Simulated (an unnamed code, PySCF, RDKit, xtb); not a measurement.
# CH3BeClGe: a search for the lowest isomer, part 2 of 2

Task: start from the formula CH3BeClGe, draw up candidate structures, narrow them down in stages, and characterise the one that lies lowest at 298.15 K.

xtb, the unnamed code and PySCF; isolated molecules. The steps go on from the part before.

## Step 11: c302ar at CCSD(T)/def2-TZVP

Input file input.yaml:

```yaml
crystal:
  periodic: [false, false, false]
  atoms:
    - {symbol: C, position_ang: [-1.740986, -2.283490, -2.007908]}
    - {symbol: Be, position_ang: [-0.486261, -1.018553, -1.830803]}
    - {symbol: Cl, position_ang: [-0.635529, -0.301834, -3.855213]}
    - {symbol: Ge, position_ang: [-2.781121, -1.219246, -3.207591]}
    - {symbol: H, position_ang: [0.400240, -0.464226, -0.972673]}
    - {symbol: H, position_ang: [-2.247938, -2.816219, -1.182224]}
    - {symbol: H, position_ang: [-0.960416, -2.930532, -2.480598]}
basis:
  gaussian:
    orbitals: def2-TZVP
correlation:
  method: ccsd_t
  frozen_orbitals: {H: 0, C: 1, Be: 0, Cl: 5, Ge: 9}
magnetization:
  spin_polarized: false
  initial_magnetization: 0
```

The run is started by

```bash
$ dft run input.yaml --threads 2 --pin off --max-ram 4350MiB --events-out events.jsonl --progress --plain --runs-dir runs
```

Output, shortened:

```text
Warning: RAYON_NUM_THREADS=2 ignored (pool sized by the plan → 2); use --threads N
Functional definition: HF
  name "HF"
[...]
1040 factors; integrals over basis functions are off by at most 8.8e-4 eV
[...]
mean field -70454.84710198 eV, -2589.1678749872 hartree, gradient 1.6e-6 eV, S^2 0.000000; 0 other end points of the search recorded, 0 dependent functions left out
15 core orbitals not correlated: weight in the atoms' cores, before any rotation towards them, 1.000 or more for the frozen orbitals, at most 0.000 for the correlated occupied ones
reference -70454.84710198 eV, -2589.1678749872 hartree; 16, 16 occupied and 122, 122 virtual orbitals, 1040 factors
second order -17.96121863 eV of doubles, -0.00000000 eV of singles
cycle   1  -18.38878732 eV  change   -4.3e-1 eV  update   1.0e-1
[...]
cycle  12  -18.99102034 eV  change   -1.3e-6 eV  update   1.1e-5
perturbative correction -0.81322624 eV, -0.0298855129 hartree
Total energy: -70474.65134856 eV, -2589.8956676250 hartree
```

Run time: 42 s. Hardware: 2 threads of Arm Neoverse V2, shared host; peak memory 1.1 GiB.

For c411 the log finds that unrestricted Hartree-Fock orbitals lie lower, a sign to watch the closed-shell reference there.

## Step 12: Free energies and the winner

Energies in kcal/mol from c411; G adds the thermal terms to the CCSD(T)/def2-TZVP energy. The columns left of the relaxed level are at the tight-binding geometries, except for labels with r, relaxed at the screening level.

```tsv
label	SMILES	spin	r2SCAN-D4/def2-SVP	PBE-D3(BJ)/def2-SVP	HF/def2-TZVP	MP2/def2-TZVP	CCSD(T)/def2-TZVP	G	share at equilibrium	T1
c411	[Cl][Be][CH2][GeH]	singlet	0.0	0.0	0.0	0.0	0.0	0.0	100.0 %	0.012
c302ar	[BeH]1[CH2][Ge][Cl]1 ‡	singlet	5.0	6.0	15.5	8.2	9.0	9.9	< 0.1 %	0.014
```

‡ marks the bonded skeleton alone, with all bonds drawn single: no Lewis structure was assigned that passes a check against the bond lengths.

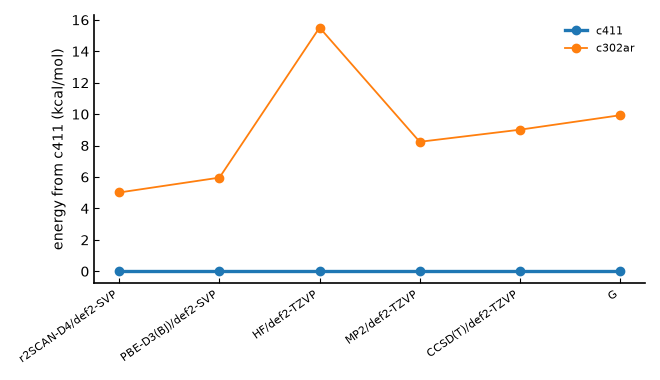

The finalists at each level, measured from c411.

Lowest found: c411, `[Cl][Be][CH2][GeH]`, a singlet of point group C1. Bond lengths: C1–Be2 1.668 Å, Be2–Cl3 1.824 Å, C1–Ge4 1.986 Å, C1–H5 1.117 Å, Ge4–H6 1.623 Å, C1–H7 1.110 Å. Angles: C1–Be2–Cl3 177.9°, Be2–C1–Ge4 109.6°, Be2–C1–H5 100.8°, Be2–C1–H7 111.5°, Ge4–C1–H5 111.1°, Ge4–C1–H7 112.3°, C1–Ge4–H6 92.9°, H5–C1–H7 111.0°.

```xyz
7

C     0.5523   -1.1965   -0.2574
Be   -0.2246    0.2225   -0.6636
Cl   -1.0147    1.8054   -1.1057
Ge    2.1833   -0.7833    0.7975
H     0.8170   -1.5881   -1.2692
H     2.9383   -0.1175   -0.4762
H    -0.1281   -1.8941    0.2740
```

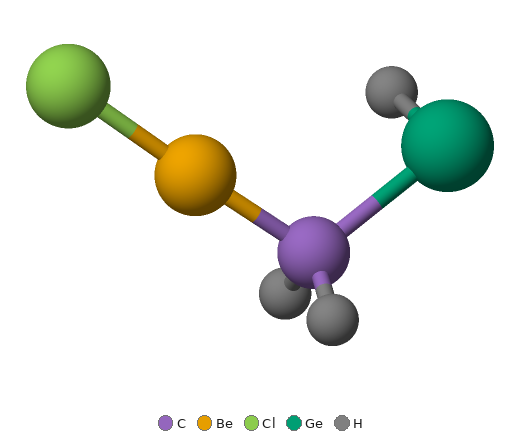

The lowest structure found, seen from a chosen angle (carbon purple, beryllium amber, chlorine green, germanium teal, hydrogen grey).

## Step 13: Density, orbitals and dipole (PBE0/def2-TZVPD)

Input file input.yaml:

```yaml
crystal:
  periodic: [false, false, false]
  atoms:
    - {symbol: C, position_ang: [0.552263, -1.196547, -0.257379]}
    - {symbol: Be, position_ang: [-0.224580, 0.222466, -0.663552]}
    - {symbol: Cl, position_ang: [-1.014702, 1.805437, -1.105708]}
    - {symbol: Ge, position_ang: [2.183325, -0.783299, 0.797522]}
    - {symbol: H, position_ang: [0.816993, -1.588119, -1.269156]}
    - {symbol: H, position_ang: [2.938317, -0.117505, -0.476228]}
    - {symbol: H, position_ang: [-0.128147, -1.894094, 0.273969]}
basis:
  gaussian:
    orbitals: def2-TZVPD
total_charge: 0
hamiltonian:
  xc: {name: PBE0}
output: {forces: true, orbitals: {seedname: orbitals}}
```

The run is started by

```bash
$ dft run input.yaml --threads 2 --pin off --max-ram 4350MiB --events-out events.jsonl --progress --plain --runs-dir runs
```

Output, shortened:

```text
Warning: RAYON_NUM_THREADS=2 ignored (pool sized by the plan → 2); use --threads N
Functional definition: PBE0
  name "PBE0"
[...]
1218 factors; their error is unknown
[...]
mean field -70516.67679415 eV, -2591.4400742647 hartree, gradient 2.6e-5 eV, S^2 0.000000; 0 other end points of the search recorded, 0 dependent functions left out
[...]
reference -70516.67684362 eV, -2591.4400760827 hartree; 31, 31 occupied and 155, 155 virtual orbitals, 1218 factors
[...]
Atom 2 at    -1.014702     1.805437    -1.105708 Å, force     0.129286    -0.263553     0.074455 eV/Å
Atom 3 at     2.183325    -0.783299     0.797522 Å, force    -0.132085     0.016794    -0.386193 eV/Å
Atom 4 at     0.816993    -1.588119    -1.269156 Å, force    -0.105377     0.132840     0.495115 eV/Å
Atom 5 at     2.938317    -0.117505    -0.476228 Å, force    -0.100637    -0.106962     0.212075 eV/Å
Atom 6 at    -0.128147    -1.894094     0.273969 Å, force     0.363396     0.332576    -0.283809 eV/Å
Dipole moment:    -0.041286    -0.313166    -0.031652 e Å
```

Wall time 6 s (2 threads of Arm Neoverse V2, shared host).

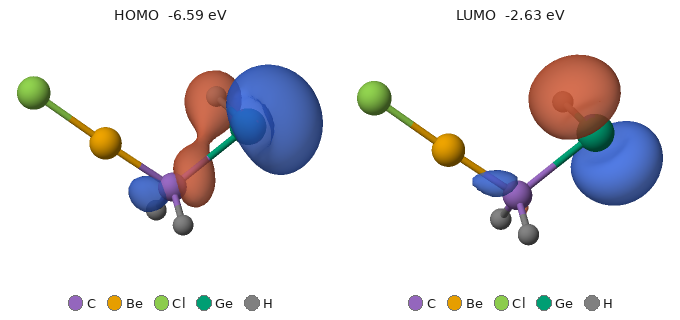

Frontier orbitals of this run, surfaces at ±0.2 Å^-3/2.

## Step 14: Frequencies after a tight-binding relaxation (GFN2-xTB)

Input file start.xyz:

```xyz
7
c411
C      0.552263    -1.196547    -0.257379
Be    -0.224580     0.222466    -0.663552
Cl    -1.014702     1.805437    -1.105708
Ge     2.183325    -0.783299     0.797522
H      0.816993    -1.588119    -1.269156
H      2.938317    -0.117505    -0.476228
H     -0.128147    -1.894094     0.273969
```

The run is started by

```bash
$ xtb start.xyz --gfn 2 --ohess tight
```

Output, shortened:

```text
[...]
         ::                     SUMMARY                     ::
         :::::::::::::::::::::::::::::::::::::::::::::::::::::
         :: total energy             -10.843674426773 Eh    ::
         :: gradient norm              0.000115609941 Eh/a0 ::
         :: HOMO-LUMO gap              2.745389269445 eV    ::
         ::.................................................::
         :: SCC energy               -10.908222674162 Eh    ::
         :: -> isotropic ES           -0.035088702558 Eh    ::
         :: -> anisotropic ES          0.000332819939 Eh    ::
         :: -> anisotropic XC         -0.000751981071 Eh    ::
         :: -> dispersion             -0.004003862260 Eh    ::
         :: repulsion energy           0.064548247388 Eh    ::
         :: add. restraining           0.000000000000 Eh    ::
         :: total charge              -0.000000000000 e     ::
         :::::::::::::::::::::::::::::::::::::::::::::::::::::
[...]
          | TOTAL ENERGY              -10.843674426613 Eh   |
          | TOTAL ENTHALPY            -10.803825377227 Eh   |
          | TOTAL FREE ENERGY         -10.842778003882 Eh   |
          | GRADIENT NORM               0.000115570889 Eh/α |
[...]
```

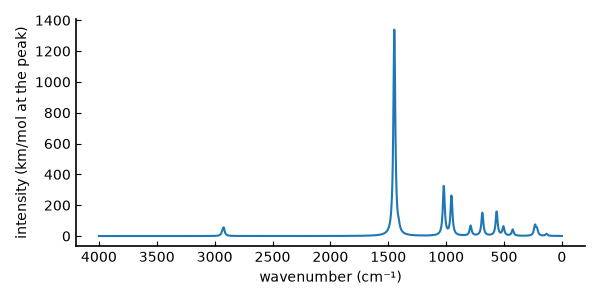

Harmonic infrared spectrum, unscaled, lines broadened by 10 cm⁻¹.

## Step 15: Electronic excitations (TD-B3LYP/def2-SVPD)

An in-house driver calls PySCF's response routines at TD-B3LYP/def2-SVPD; it has no typed input.

Output:

```text
coarse grid: 31416 points
cycle   1  E = -2591.4611599010  dE = -4.944e-01  |g| = 5.802e-01  |ddm| = 3.808e+00
cycle   2  E = -2591.3614561679  dE =  9.970e-02  |g| = 8.213e-01  |ddm| = 1.461e+00
cycle   3  E = -2591.5297614202  dE = -1.683e-01  |g| = 1.051e-01  |ddm| = 9.203e-01
cycle   4  E = -2591.5334546760  dE = -3.693e-03  |g| = 2.786e-02  |ddm| = 1.850e-01
cycle   5  E = -2591.5336396487  dE = -1.850e-04  |g| = 5.529e-03  |ddm| = 4.529e-02
cycle   6  E = -2591.5336518283  dE = -1.218e-05  |g| = 1.089e-03  |ddm| = 1.312e-02
cycle   7  E = -2591.5336522491  dE = -4.208e-07  |g| = 2.279e-04  |ddm| = 2.333e-03
final grid: 63136 points
cycle   8  E = -2591.5336216618  dE = -1.538e-08  |g| = 2.235e-04  |ddm| = 2.491e-03
cycle   9  E = -2591.5336216577  dE =  4.090e-09  |g| = 2.565e-04  |ddm| = 7.483e-04
cycle  10  E = -2591.5336216790  dE = -2.125e-08  |g| = 4.568e-05  |ddm| = 3.805e-04
cycle  11  E = -2591.5336216796  dE = -6.139e-10  |g| = 4.778e-06  |ddm| = 5.467e-05
converged SCF energy = -2591.5336216796

Static polarisability (au): isotropic 77.964, principal 65.527 71.511 96.855

Singlet excitations
state   eV       nm        f      main configurations
  1   2.6305    471.3   0.01007   H->L 0.99
  2   4.1995    295.2   0.00358   H-1->L 0.98
  3   5.1526    240.6   0.04566   H->L+1 0.76, H->L+2 0.19
  4   5.1979    238.5   0.01800   H->L+2 0.79, H->L+1 0.15
  5   5.3905    230.0   0.08424   H->L+3 0.81, H-2->L 0.11
  6   5.6834    218.2   0.05218   H-2->L 0.80, H->L+3 0.08
  7   5.7285    216.4   0.00317   H-3->L 0.94
  8   5.9120    209.7   0.09854   H-4->L 0.89

Triplet excitations (Tamm-Dancoff, eV): 1.6585 3.7558 4.6748
```

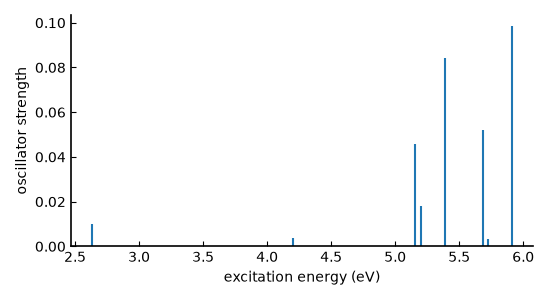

Vertical excitations as sticks.

The roots found:

```tsv
excited state	energy (eV)	strength
1	2.631	0.0101
2	4.199	0.0036
3	5.153	0.0457
4	5.198	0.0180
5	5.391	0.0842
6	5.683	0.0522
7	5.729	0.0032
8	5.912	0.0985
```

## Step 16: NMR shieldings (GIAO PBE0/pcSseg-1)

An in-house driver calls PySCF's response routines at GIAO PBE0/pcSseg-1; it has no typed input.

Output:

```text
coarse grid: 31416 points
cycle   1  E = -2591.0771434504  dE = -5.524e-01  |g| = 8.897e-01  |ddm| = 2.536e+00
cycle   2  E = -2591.0172570042  dE =  5.989e-02  |g| = 9.567e-01  |ddm| = 1.168e+00
cycle   3  E = -2591.1512125383  dE = -1.340e-01  |g| = 1.419e-01  |ddm| = 8.109e-01
cycle   4  E = -2591.1563684813  dE = -5.156e-03  |g| = 5.508e-02  |ddm| = 1.975e-01
cycle   5  E = -2591.1570812157  dE = -7.127e-04  |g| = 4.765e-03  |ddm| = 4.767e-02
cycle   6  E = -2591.1570865273  dE = -5.312e-06  |g| = 1.773e-03  |ddm| = 8.278e-03
final grid: 63136 points
cycle   7  E = -2591.1570985539  dE = -9.064e-08  |g| = 1.914e-03  |ddm| = 5.009e-03
cycle   8  E = -2591.1570983837  dE =  1.702e-07  |g| = 2.351e-03  |ddm| = 4.569e-03
cycle   9  E = -2591.1570993458  dE = -9.621e-07  |g| = 2.099e-04  |ddm| = 2.268e-03
cycle  10  E = -2591.1570993560  dE = -1.020e-08  |g| = 4.642e-05  |ddm| = 2.044e-04
cycle  11  E = -2591.1570993566  dE = -6.330e-10  |g| = 3.280e-06  |ddm| = 5.010e-05
converged SCF energy = -2591.1570993566

GIAO shielding tensors (ppm)
atom      isotropic    diamagn.    paramagn.     s11        s22        s33       span
  0 C      105.682     258.295    -152.614    -43.773    150.801    210.018    253.791
  1 Be      91.147     145.842     -54.695     54.366     58.843    160.231    105.865
  2 Cl     903.248    1149.474    -246.227    775.706    798.677   1135.361    359.655
  3 Ge    -223.858    2752.631   -2976.489  -2528.134    253.999   1602.561   4130.696
  4 H       27.143      29.378      -2.235     22.513     25.999     32.918     10.405
  5 H       19.075      27.217      -8.142     13.476     21.523     22.225      8.749
  6 H       25.918      30.226      -4.308     21.905     27.386     28.464      6.559
```

Isotropic shieldings, averaged over atoms that the bond graph makes equivalent (absolute, not shifts):

```tsv
atoms	shielding (ppm)
C1	105.7
Be2	91.1
Cl3	903.2
Ge4	-223.9
H5, H7	26.53
H6	19.07
```

## Step 17: The cation at the same geometry (PBE0/def2-TZVPD)

Input file input.yaml:

```yaml
crystal:
  periodic: [false, false, false]
  atoms:
    - symbol: C
      position_ang: [0.552263, -1.196547, -0.257379]
    - symbol: Be
      position_ang: [-0.224580, 0.222466, -0.663552]
    - symbol: Cl
      position_ang: [-1.014702, 1.805437, -1.105708]
    - symbol: Ge
      position_ang: [2.183325, -0.783299, 0.797522]
    - symbol: H
      position_ang: [0.816993, -1.588119, -1.269156]
    - symbol: H
      position_ang: [2.938317, -0.117505, -0.476228]
    - symbol: H
      position_ang: [-0.128147, -1.894094, 0.273969]
basis:
  gaussian:
    orbitals: def2-TZVPD
total_charge: 1
magnetization:
  spin_polarized: true
  initial_magnetization: 1
hamiltonian:
  xc: {name: PBE0}
```

The run is started by

```bash
$ dft run input.yaml --threads 2 --pin off --max-ram 4350MiB --events-out events.jsonl --progress --plain --runs-dir runs
```

Output, shortened:

```text
Warning: RAYON_NUM_THREADS=2 ignored (pool sized by the plan → 2); use --threads N
[... 2 set-up lines as earlier in the session ...]
[...]
1218 factors; their error is unknown
[...]
mean field -70508.00282192 eV, -2591.1213116648 hartree, gradient 3.6e-5 eV, S^2 0.755492; 0 other end points of the search recorded, 0 dependent functions left out
reference -70508.00286710 eV, -2591.1213133250 hartree; 31, 30 occupied and 155, 156 virtual orbitals, 1218 factors
Total energy: -70508.00286710 eV, -2591.1213133250 hartree
```

Run time: 9 s. Hardware: 2 threads of Arm Neoverse V2, shared host; peak memory 0.62 GiB.

Difference from the parent: 8.67 eV.

## Step 18: The anion at the same geometry (PBE0/def2-TZVPD)

Input file input.yaml:

```yaml
basis:
  gaussian: {orbitals: def2-TZVPD}
crystal:
  periodic: [false, false, false]
  atoms:
    - {symbol: C, position_ang: [0.552263, -1.196547, -0.257379]}
    - {symbol: Be, position_ang: [-0.224580, 0.222466, -0.663552]}
    - {symbol: Cl, position_ang: [-1.014702, 1.805437, -1.105708]}
    - {symbol: Ge, position_ang: [2.183325, -0.783299, 0.797522]}
    - {symbol: H, position_ang: [0.816993, -1.588119, -1.269156]}
    - {symbol: H, position_ang: [2.938317, -0.117505, -0.476228]}
    - {symbol: H, position_ang: [-0.128147, -1.894094, 0.273969]}
total_charge: -1
magnetization: {spin_polarized: true, initial_magnetization: 1}
hamiltonian: {xc: {name: PBE0}}
scf: {lower_state_search: "off"}
```

The run is started by

```bash
$ dft run input.yaml --threads 2 --pin off --max-ram 4350MiB --events-out events.jsonl --progress --plain --runs-dir runs
```

Output, shortened:

```text
Warning: RAYON_NUM_THREADS=2 ignored (pool sized by the plan → 2); use --threads N
[... 2 set-up lines as earlier in the session ...]
[...]
1218 factors; their error is unknown
[...]
mean field -70517.59664193 eV, -2591.4738780472 hartree, gradient 9.3e-6 eV, S^2 0.755717; 0 other end points of the search recorded, 0 dependent functions left out
reference -70517.59669130 eV, -2591.4738798616 hartree; 32, 31 occupied and 154, 155 virtual orbitals, 1218 factors
Total energy: -70517.59669130 eV, -2591.4738798616 hartree
Checks for a lower state left out: stability, starts, cluster_reference, orbital_swaps, neighbouring_geometries, increment
```

Wall time 5.4 s (2 threads of Arm Neoverse V2, shared host); peak memory 0.55 GiB.

Parent less the species with the added electron: 0.92 eV.

## Step 19: The triplet at the same geometry (PBE0/def2-TZVPD)

Input file input.yaml:

```yaml
crystal:
  periodic: [false, false, false]
  atoms:
    - symbol: C
      position_ang: [0.552263, -1.196547, -0.257379]
    - symbol: Be
      position_ang: [-0.224580, 0.222466, -0.663552]
    - symbol: Cl
      position_ang: [-1.014702, 1.805437, -1.105708]
    - symbol: Ge
      position_ang: [2.183325, -0.783299, 0.797522]
    - symbol: H
      position_ang: [0.816993, -1.588119, -1.269156]
    - symbol: H
      position_ang: [2.938317, -0.117505, -0.476228]
    - symbol: H
      position_ang: [-0.128147, -1.894094, 0.273969]
basis:
  gaussian: {orbitals: def2-TZVPD}
magnetization: {spin_polarized: true, initial_magnetization: 2}
hamiltonian: {xc: pbe0}
```

The run is started by

```bash
$ dft run input.yaml --threads 2 --pin off --max-ram 4350MiB --events-out events.jsonl --progress --plain --runs-dir runs
```

Output, shortened:

```text
Warning: RAYON_NUM_THREADS=2 ignored (pool sized by the plan → 2); use --threads N
[... 2 set-up lines as earlier in the session ...]
[...]
1218 factors; their error is unknown
[...]
mean field -70515.06492774 eV, -2591.3808392669 hartree, gradient 4.8e-5 eV, S^2 2.003616; 0 other end points of the search recorded, 0 dependent functions left out
reference -70515.06497813 eV, -2591.3808411185 hartree; 32, 30 occupied and 154, 156 virtual orbitals, 1218 factors
Total energy: -70515.06497813 eV, -2591.3808411185 hartree
```

Wall time 9 s (2 threads of Arm Neoverse V2, shared host); peak memory 0.62 GiB.

It lies 1.61 eV above the singlet.

## Step 20: Stability of the closed-shell solution (PBE0/def2-SVP)

Input file calc.py:

```python
from pyscf import gto, dft

system = gto.M(
    atom=[
    ('C', (0.552263, -1.196547, -0.257379)),
    ('Be', (-0.224580, 0.222466, -0.663552)),
    ('Cl', (-1.014702, 1.805437, -1.105708)),
    ('Ge', (2.183325, -0.783299, 0.797522)),
    ('H', (0.816993, -1.588119, -1.269156)),
    ('H', (2.938317, -0.117505, -0.476228)),
    ('H', (-0.128147, -1.894094, 0.273969)),
],
    basis='def2-svp',
    verbose=3,
    max_memory=3100,
)

mf = dft.RKS(system)
mf.xc = 'pbe0'
mf = mf.density_fit(auxbasis='def2-universal-jkfit')
mf.max_cycle = 100
mf.grids.level = 3
mf.kernel()
if not mf.converged:
    mf = mf.newton().run(mf.mo_coeff, mf.mo_occ)

e_final = mf.e_tot
print(f'total energy: {e_final:.8f} hartree')
mo_i, mo_e, stable_i, stable_e = mf.stability(internal=True, external=True, return_status=True)
print('stable: internal', stable_i, 'external', stable_e)
```

The run is started by

```bash
$ OMP_NUM_THREADS=2 python calc.py
```

Output:

```text
converged SCF energy = -2590.96012359582
total energy: -2590.96012360 hartree
<class 'pyscf.df.df_jk.DFRKS'> wavefunction is stable in the internal stability analysis
<class 'pyscf.df.df_jk.DFRKS'> wavefunction is stable in the real -> complex stability analysis
<class 'pyscf.df.df_jk.DFRKS'> wavefunction is stable in the RHF/RKS -> UHF/UKS stability analysis
stable: internal True external True
```

## Step 21: Outcome

What follows sums up all 2 parts.

| quantity | value |
| --- | --- |
| lowest structure found | [Cl][Be][CH2][GeH], singlet, C1 |
| next finalist | [BeH]1[CH2][Ge][Cl]1 ‡, singlet, 9.9 kcal/mol higher in G |
| share at equilibrium, among the finalists | 100.0 % |
| funnel | 69 starts, 35 minima at GFN2-xTB, 8 screening runs, 3 rescued, 3 relaxed, 2 ranked |
| harmonic wavenumbers, lowest and highest (PBE-D3(BJ)/def2-SVP) | 60 and 3062 cm⁻¹ |
| rotational constants, same geometry | 0.4491, 0.03292, 0.03112 cm⁻¹ |
| dipole moment (PBE0/def2-TZVPD) | 1.52 D |
| HOMO energy (PBE0/def2-TZVPD) | -6.59 eV |
| LUMO energy (PBE0/def2-TZVPD) | -2.63 eV |
| HOMO–LUMO gap (PBE0/def2-TZVPD) | 3.95 eV |
| lowest excitation (TD-B3LYP/def2-SVPD) | 2.63 eV (f = 0.010) |
| strongest of the states computed, same level | 5.91 eV (f = 0.099) |
| lowest triplet excitation, same level, Tamm-Dancoff | 1.66 eV |
| vertical ionisation energy | 8.67 eV |
| vertical electron affinity | 0.92 eV |
| vertical triplet less singlet | +1.61 eV |

What this shows: `[Cl][Be][CH2][GeH]` comes out lowest. The margin of 9.9 kcal/mol over the next finalist is beyond the usual error of the last level; it says nothing of structures that weren't ranked. r2SCAN-D4/def2-SVP, PBE-D3(BJ)/def2-SVP, HF/def2-TZVP and MP2/def2-TZVP already put its bonding pattern lowest among the structures in one piece. The search is not exhaustive (a finite list of starts, one conformer a finalist), so a lower isomer can't be ruled out. Patterns outside the rules of the enumeration were met only by chance.

‡ marks the bonded skeleton alone, with all bonds drawn single: no Lewis structure was assigned that passes a check against the bond lengths.
